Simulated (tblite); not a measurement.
# Geometry relaxation, with input and output: C4H12NSi2

The run: geometry relaxation of C4H12NSi2, multiplicity 2, SMILES [SiH3][SiH]NCC1CC1. Method and program: GFN2-xTB geometry optimisation, gas phase (tblite 0.8.0).

It belongs to a series of runs on one base structure; here: H removed from Si.

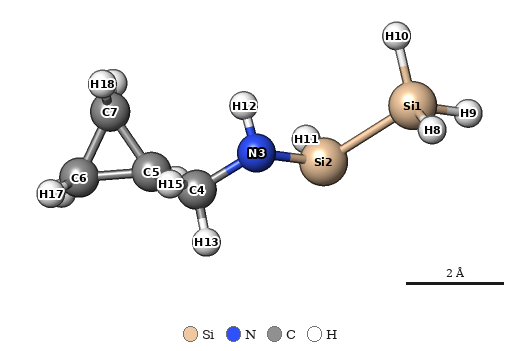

*The structure as given in the input (ball-and-stick view, seen at a tilt; atoms are numbered from 1 in the order of the input).*

Bond lengths as drawn: C–C 1.50 to 1.52 Å, C–H 1.07 to 1.11 Å, C–N 1.47 Å, H–N 1.02 Å, H–Si 1.48 to 1.49 Å, N–Si 1.70 Å and Si–Si 2.33 Å.

### Key numbers

| quantity | value |
| --- | --- |
| outcome | converged |
| total energy | −571.3914 eV |
| hardware | 1 CPU thread, shared host |
| wall time | 1.5 s |
| peak memory | 0.18 GiB |

### Input file
```
{"job": {"kind": "relax", "xc": "GFN2-xTB", "basis": "xTB"}, "charge": 0, "multiplicity": 2}
Si     3.935400    -0.354000     0.622800
Si     1.972700    -1.272700    -0.228000
N      0.583500    -0.361000     0.116800
C     -0.786700    -0.805400    -0.157100
C     -1.719700     0.228700     0.394000
C     -3.101100     0.393700    -0.206200
C     -2.054200     1.459600    -0.429500
H      3.888500    -0.290700     2.114100
H      5.103000    -1.178400     0.220800
H      4.104400     1.027900     0.100800
H      2.043900    -1.376900    -1.697900
H      0.674900     0.567300    -0.294300
H     -0.992800    -1.759500     0.374300
H     -0.939700    -0.968100    -1.225900
H     -1.628100     0.352100     1.464000
H     -3.381400    -0.221600    -1.036500
H     -3.911700     0.621400     0.476800
H     -2.165800     2.390700     0.103400
H     -1.634900     1.556400    -1.414100
```

The first line tells a small driver script what to run in tblite; the rest is the geometry in Å.

Launched with:
```bash
OMP_NUM_THREADS=1 python <driver script> task.json out
```

### What the program printed
```
step      E/eV     max force
  0    -571.03212    1.563
  1    -571.09782    0.467
  2    -571.11823    0.408
  3    -571.14400    0.413
  4    -571.15550    0.456
  5    -571.17451    0.325
  6    -571.18729    0.284
  7    -571.20008    0.258
  8    -571.20886    0.243
  9    -571.21582    0.208
 10    -571.22115    0.191
 11    -571.22627    0.185
 12    -571.23146    0.206
 13    -571.23602    0.211
 14    -571.23947    0.155
 15    -571.24168    0.090
 16    -571.24300    0.091
 17    -571.24419    0.118
 18    -571.24553    0.118
 19    -571.24697    0.090
 20    -571.24840    0.076
 21    -571.24963    0.069
 22    -571.25060    0.075
 23    -571.25147    0.072
 24    -571.25230    0.080
 25    -571.25306    0.063
 26    -571.25371    0.059
 27    -571.25422    0.057
 28    -571.25463    0.049
 29    -571.25502    0.047
 30    -571.25542    0.051
 31    -571.25583    0.050
 32    -571.25615    0.033
 33    -571.25637    0.033
 34    -571.25656    0.032
 35    -571.25681    0.041
 36    -571.25714    0.049
 37    -571.25752    0.041
 38    -571.25790    0.044
 39    -571.25829    0.051
 40    -571.25879    0.061
 41    -571.25940    0.062
 42    -571.26001    0.054
 43    -571.26055    0.050
 44    -571.26107    0.051
 45    -571.26176    0.064
 46    -571.26271    0.074
 47    -571.26379    0.085
 48    -571.26476    0.097
 49    -571.26559    0.084
 50    -571.26638    0.063
 51    -571.26716    0.059
 52    -571.26785    0.063
 53    -571.26842    0.059
 54    -571.26890    0.053
 55    -571.26935    0.043
 56    -571.26981    0.053
 57    -571.27026    0.052
 58    -571.27068    0.055
 59    -571.27099    0.054
 60    -571.27146    0.057
 61    -571.27193    0.043
 62    -571.27258    0.044
 63    -571.27301    0.049
 64    -571.27352    0.055
 65    -571.27392    0.061
 66    -571.27447    0.059
 67    -571.27499    0.060
 68    -571.27555    0.069
 69    -571.27599    0.056
 70    -571.27639    0.047
 71    -571.27679    0.042
 72    -571.27733    0.056
 73    -571.27778    0.058
 74    -571.27838    0.067
 75    -571.27909    0.073
 76    -571.28016    0.088
 77    -571.28105    0.139
 78    -571.28294    0.113
 79    -571.28459    0.096
 80    -571.28689    0.126
 81    -571.28781    0.135
 82    -571.28977    0.115
 83    -571.29211    0.125
 84    -571.29364    0.110
 85    -571.29535    0.244
 86    -571.29979    0.174
 87    -571.30190    0.226
 88    -571.30552    0.126
 89    -571.30825    0.187
 90    -571.31066    0.189
 91    -571.31248    0.128
 92    -571.31386    0.158
 93    -571.31525    0.128
 94    -571.31756    0.139
 95    -571.31936    0.159
 96    -571.32172    0.114
 97    -571.32385    0.082
 98    -571.32469    0.092
 99    -571.32633    0.089
100    -571.32787    0.108
101    -571.32958    0.099
102    -571.33122    0.077
103    -571.33271    0.074
104    -571.33358    0.083
105    -571.33447    0.094
106    -571.33522    0.064
107    -571.33647    0.062
108    -571.33706    0.073
109    -571.33826    0.072
110    -571.33905    0.056
111    -571.33970    0.058
112    -571.34019    0.048
113    -571.34073    0.062
114    -571.34145    0.062
115    -571.34220    0.068
116    -571.34299    0.061
117    -571.34384    0.069
118    -571.34471    0.063
119    -571.34562    0.060
120    -571.34636    0.067
121    -571.34723    0.079
122    -571.34800    0.068
123    -571.34909    0.062
124    -571.34984    0.068
125    -571.35119    0.049
126    -571.35176    0.050
127    -571.35214    0.048
128    -571.35246    0.041
129    -571.35278    0.032
130    -571.35301    0.039
131    -571.35320    0.036
132    -571.35336    0.027
133    -571.35350    0.019
134    -571.35359    0.018
135    -571.35367    0.020
136    -571.35374    0.021
137    -571.35385    0.022
138    -571.35398    0.028
139    -571.35413    0.030
140    -571.35428    0.022
141    -571.35441    0.026
142    -571.35455    0.028
143    -571.35472    0.030
144    -571.35494    0.040
145    -571.35523    0.040
146    -571.35560    0.053
147    -571.35604    0.059
148    -571.35647    0.057
149    -571.35684    0.041
150    -571.35717    0.040
151    -571.35747    0.038
152    -571.35780    0.049
153    -571.35813    0.058
154    -571.35857    0.062
155    -571.35911    0.055
156    -571.35975    0.049
157    -571.36033    0.048
158    -571.36081    0.057
159    -571.36121    0.064
160    -571.36162    0.048
161    -571.36202    0.033
162    -571.36227    0.033
163    -571.36260    0.034
164    -571.36293    0.033
165    -571.36319    0.029
166    -571.36331    0.015
167    -571.36336    0.017
168    -571.36340    0.013
169    -571.36344    0.012
170    -571.36349    0.011
171    -571.36353    0.013
172    -571.36357    0.013
173    -571.36361    0.012
174    -571.36366    0.013
175    -571.36372    0.017
176    -571.36381    0.027
177    -571.36395    0.038
178    -571.36415    0.040
179    -571.36444    0.035
180    -571.36481    0.041
181    -571.36532    0.045
182    -571.36605    0.076
183    -571.36726    0.142
184    -571.36647    0.240
185    -571.37082    0.101
186    -571.37343    0.080
187    -571.37324    0.314
188    -571.37770    0.091
189    -571.37927    0.082
190    -571.37542    0.358
191    -571.38162    0.060
192    -571.38235    0.062
193    -571.38325    0.095
194    -571.38362    0.074
195    -571.38415    0.034
196    -571.38462    0.035
197    -571.38509    0.040
198    -571.38540    0.046
199    -571.38575    0.047
200    -571.38608    0.054
201    -571.38648    0.045
202    -571.38695    0.046
203    -571.38742    0.047
204    -571.38778    0.047
205    -571.38798    0.079
206    -571.38838    0.043
207    -571.38864    0.045
208    -571.38892    0.043
209    -571.38922    0.040
210    -571.38957    0.031
211    -571.38977    0.058
212    -571.39010    0.038
213    -571.39027    0.033
214    -571.39052    0.032
215    -571.39064    0.032
216    -571.39087    0.036
217    -571.39111    0.033
218    -571.39127    0.022
219    -571.39134    0.018
220    -571.39138    0.013
221    -571.39141    0.010
```

### Trajectory as extended XYZ (Å, eV, eV/Å), 6 of the 222 frames kept, from step=0 to step=221
```
19
Properties=species:S:1:pos:R:3:forces:R:3 step=0 energy=-571.03212
Si    3.9354   -0.3540    0.6228   -0.4540  -0.0860   0.1300
Si    1.9727   -1.2727   -0.2280    1.4160  -0.6600   0.0510
N     0.5835   -0.3610    0.1168   -1.0860   0.6010  -0.1310
C    -0.7867   -0.8054   -0.1571    0.3900  -0.2850   0.6420
C    -1.7197    0.2287    0.3940   -0.8530   0.4800  -0.6930
C    -3.1011    0.3937   -0.2062    0.5090   0.4650   0.5330
C    -2.0542    1.4596   -0.4295   -0.2040  -0.6080   0.5940
H     3.8885   -0.2907    2.1141    0.0950   0.0250  -0.5200
H     5.1030   -1.1784    0.2208   -0.3370   0.2770   0.0910
H     4.1044    1.0279    0.1008    0.1790  -0.2790   0.2070
H     2.0439   -1.3769   -1.6979    0.0690  -0.2250  -0.2860
H     0.6749    0.5673   -0.2943   -0.1450   0.0750   0.3170
H    -0.9928   -1.7595    0.3743    0.4180   0.3280  -0.3090
H    -0.9397   -0.9681   -1.2259   -0.1390   0.0010  -0.1270
H    -1.6281    0.3521    1.4640    0.0090   0.0790   0.0060
H    -3.3814   -0.2216   -1.0365   -0.0290  -0.1780  -0.1680
H    -3.9117    0.6214    0.4768    0.0710  -0.0490  -0.1580
H    -2.1658    2.3907    0.1034    0.0000   0.0560  -0.0680
H    -1.6349    1.5564   -1.4141    0.0900  -0.0190  -0.1110
19
Properties=species:S:1:pos:R:3:forces:R:3 step=44 energy=-571.26107
Si    3.8614   -0.3128    0.5926    0.0330   0.0190   0.0130
Si    1.9968   -1.3035   -0.2524   -0.0190  -0.0130   0.0390
N     0.6287   -0.2849    0.0189    0.0000   0.0000  -0.0260
C    -0.7299   -0.7295   -0.2045    0.0220   0.0070  -0.0190
C    -1.7180    0.2445    0.3891    0.0190   0.0050  -0.0050
C    -3.0960    0.3685   -0.1842    0.0080  -0.0110   0.0240
C    -2.0972    1.4660   -0.3955   -0.0290  -0.0300  -0.0140
H     3.8119   -0.2953    2.0576   -0.0150  -0.0090   0.0220
H     5.0022   -1.1504    0.2078   -0.0240   0.0240  -0.0230
H     4.2313    1.0662    0.2238    0.0050  -0.0360  -0.0280
H     1.9536   -1.8171   -1.6445    0.0330  -0.0040   0.0070
H     0.7228    0.7063   -0.1625   -0.0420  -0.0250   0.0140
H    -0.8323   -1.7137    0.2647    0.0060   0.0280  -0.0070
H    -0.9440   -0.8533   -1.2776   -0.0090   0.0140  -0.0100
H    -1.6145    0.3577    1.4609    0.0140   0.0130   0.0140
H    -3.3539   -0.2569   -1.0258    0.0090   0.0180   0.0000
H    -3.9161    0.5402    0.4952   -0.0210   0.0130  -0.0020
H    -2.2344    2.4043    0.1220    0.0000  -0.0430  -0.0020
H    -1.6821    1.5728   -1.3871    0.0090   0.0290   0.0030
19
Properties=species:S:1:pos:R:3:forces:R:3 step=88 energy=-571.30552
Si    3.8941   -0.3138    0.6296   -0.0360   0.1060  -0.0170
Si    1.8728   -1.3260    0.3336   -0.1160   0.0460  -0.0150
N     0.7054   -0.2347   -0.3380    0.0720  -0.0010  -0.0590
C    -0.6658   -0.5539   -0.6590    0.0460  -0.0140   0.0020
C    -1.6267    0.2195    0.2178   -0.0480   0.0220  -0.0090
C    -3.0937    0.2892   -0.0832    0.0000   0.0450   0.0240
C    -2.2335    1.5032   -0.2703   -0.0630  -0.0430   0.0700
H     4.0530   -0.0904    2.0722    0.0300   0.0180   0.0350
H     5.0026   -1.1832    0.2246   -0.0520   0.0080  -0.0160
H     4.1612    1.0004    0.0160    0.0020  -0.0940  -0.0020
H     1.7425   -2.4962   -0.5586   -0.0110   0.0050  -0.0080
H     0.8339    0.7621   -0.2391    0.0270  -0.0530  -0.0060
H    -0.7955   -1.6304   -0.5204   -0.0300   0.0150   0.0190
H    -0.8681   -0.3254   -1.7154    0.0090   0.0240   0.0120
H    -1.3471    0.1719    1.2648   -0.0140   0.0240   0.0050
H    -3.4737   -0.2104   -0.9599    0.0600  -0.0320  -0.0530
H    -3.7864    0.2805    0.7450    0.0180  -0.0310   0.0120
H    -2.3479    2.3246    0.4213    0.0170  -0.0100   0.0190
H    -2.0368    1.8223   -1.2825    0.0910  -0.0340  -0.0130
19
Properties=species:S:1:pos:R:3:forces:R:3 step=133 energy=-571.35350
Si    3.8313   -0.2762    0.6259   -0.0010   0.0060   0.0030
Si    1.6820   -1.0408    0.6218   -0.0010  -0.0090  -0.0120
N     0.7454   -0.1989   -0.5728   -0.0030  -0.0020   0.0160
C    -0.6368   -0.5208   -0.8259    0.0030   0.0060   0.0150
C    -1.5748    0.1184    0.1766   -0.0140  -0.0120   0.0040
C    -3.0380    0.2441   -0.1197    0.0040   0.0110   0.0010
C    -2.1713    1.4667   -0.0931    0.0140  -0.0040   0.0060
H     4.1494    0.1673    1.9898    0.0020   0.0010  -0.0090
H     4.7952   -1.3317    0.3052    0.0060   0.0040   0.0030
H     4.1727    0.8522   -0.2478   -0.0020  -0.0020  -0.0120
H     1.4087   -2.4403    0.2355    0.0010   0.0000   0.0090
H     0.9125    0.7908   -0.6848    0.0020   0.0030   0.0110
H    -0.7334   -1.6086   -0.7704   -0.0030   0.0030  -0.0130
H    -0.9050   -0.2024   -1.8397   -0.0070   0.0010  -0.0050
H    -1.2875   -0.1021    1.1991   -0.0170   0.0010  -0.0070
H    -3.3937   -0.1042   -1.0775    0.0090  -0.0060  -0.0020
H    -3.7411    0.0913    0.6848    0.0040   0.0060  -0.0060
H    -2.2799    2.1605    0.7268   -0.0030  -0.0060   0.0010
H    -1.9453    1.9440   -1.0353    0.0060   0.0000  -0.0040
19
Properties=species:S:1:pos:R:3:forces:R:3 step=177 energy=-571.36395
Si    3.8435   -0.2350    0.5155   -0.0150   0.0000  -0.0120
Si    1.7184   -1.0511    0.7011    0.0200  -0.0020   0.0140
N     0.7064   -0.1998   -0.4187   -0.0020   0.0090  -0.0110
C    -0.6452   -0.5810   -0.7418    0.0070   0.0090   0.0100
C    -1.6584    0.0306    0.2016    0.0080  -0.0030   0.0090
C    -3.0511    0.3226   -0.2640   -0.0100  -0.0050  -0.0010
C    -2.0976    1.4493   -0.0079    0.0190  -0.0100   0.0090
H     4.1833    0.4827    1.7513   -0.0070  -0.0070   0.0010
H     4.8035   -1.3342    0.3880   -0.0020   0.0020   0.0210
H     4.1665    0.6970   -0.5721    0.0100  -0.0020  -0.0110
H     1.4326   -2.4502    0.3243    0.0010   0.0000  -0.0080
H     0.8183    0.8028   -0.4722    0.0050  -0.0100  -0.0030
H    -0.7037   -1.6710   -0.6914   -0.0020   0.0050  -0.0040
H    -0.8702   -0.2723   -1.7703   -0.0020   0.0060   0.0010
H    -1.5271   -0.2988    1.2260   -0.0080  -0.0030  -0.0040
H    -3.3007    0.0937   -1.2882    0.0020  -0.0130  -0.0360
H    -3.8691    0.1682    0.4217   -0.0070   0.0100   0.0300
H    -2.2578    2.0754    0.8566    0.0000   0.0040  -0.0040
H    -1.7016    1.9802   -0.8613   -0.0170   0.0080   0.0000
19
Properties=species:S:1:pos:R:3:forces:R:3 step=221 energy=-571.39141
Si    3.8535   -0.2891    0.5114    0.0010  -0.0020  -0.0060
Si    1.7132   -1.0657    0.5895   -0.0070  -0.0060  -0.0040
N     0.7294   -0.1300   -0.4892    0.0030   0.0010   0.0070
C    -0.6259   -0.4723   -0.8400    0.0040   0.0010   0.0020
C    -1.6325    0.0076    0.1836    0.0030   0.0080   0.0000
C    -3.0513    0.2743   -0.2145   -0.0040   0.0030  -0.0030
C    -2.1408    1.4167    0.1202   -0.0020  -0.0020   0.0010
H     3.9016    1.0359    1.1449    0.0010  -0.0010   0.0000
H     4.6409   -1.2056    1.3414   -0.0010   0.0000   0.0060
H     4.6262   -0.1356   -0.7312    0.0010   0.0060  -0.0030
H     1.3885   -2.4336    0.1384    0.0010   0.0020   0.0030
H     0.8518    0.8722   -0.4631   -0.0010   0.0020  -0.0030
H    -0.6796   -1.5605   -0.9254    0.0000  -0.0030  -0.0010
H    -0.8646   -0.0392   -1.8190   -0.0020  -0.0010   0.0010
H    -1.4573   -0.4112    1.1680    0.0040   0.0000  -0.0020
H    -3.3223    0.1264   -1.2491    0.0000   0.0040   0.0030
H    -3.8377    0.0214    0.4797   -0.0020  -0.0020   0.0020
H    -2.3025    1.9531    1.0430   -0.0010  -0.0060  -0.0030
H    -1.8004    2.0445   -0.6903    0.0020  -0.0030   0.0000
```

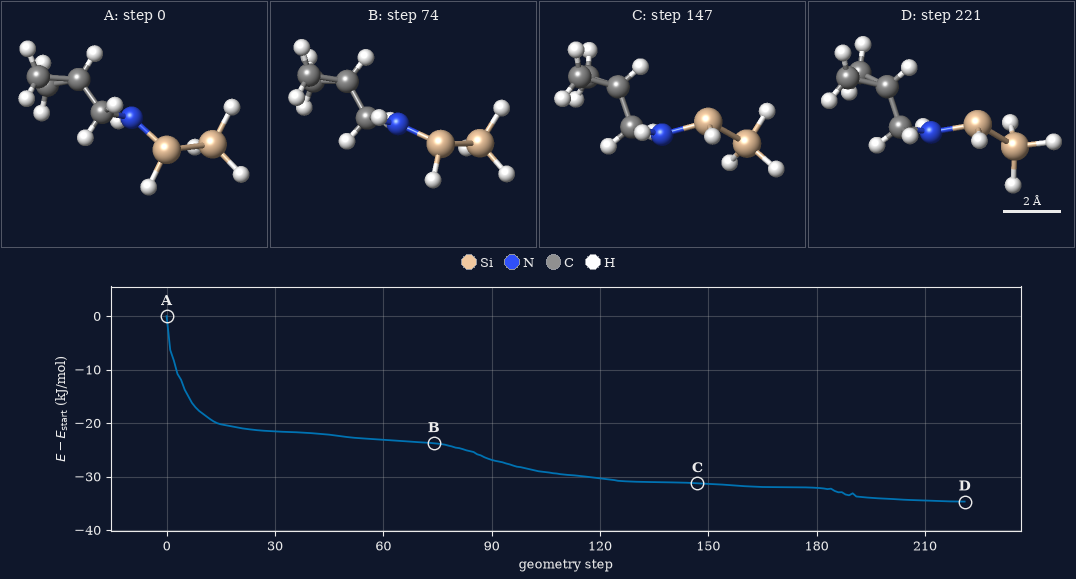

*Frames of the relaxation (ball-and-stick view, seen at a tilt) above the curves, on which the letters mark them (steps are counted from 0).*

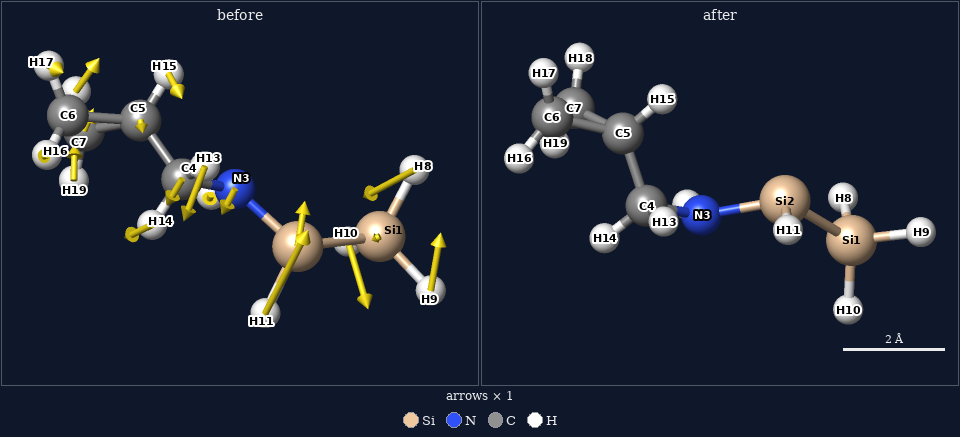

*Before (left) and after (right) the relaxation, at one scale (ball-and-stick view, seen at a tilt). The yellow arrows give the displacements, at true length.*

The atom that moves furthest after the best rigid fit is H11 (2.33 Å). Largest moves by element: H 2.33 Å, Si 0.93 Å, C 0.72 Å, N 0.65 Å. Among the contacts that change: Si1–Si2 2.328 → 2.278 Å, Si2–N3 1.697 → 1.734 Å, N3–C4 1.466 → 1.441 Å, Si1–H9 1.485 → 1.466 Å. Among the angles that change: Si2–Si1–H10 109.5° → 123.9°, Si1–Si2–H11 110.6° → 120.8°, Si2–N3–H12 109.5° → 116.8°. After 221 geometry steps the energy has fallen by 34.7 kJ/mol. The largest force component goes from 1.4 to 0.008 eV/Å. (Atoms are counted from 1 in the order of the input.)

Hardware used: one thread of Arm Neoverse V2. The machine was shared with other jobs.
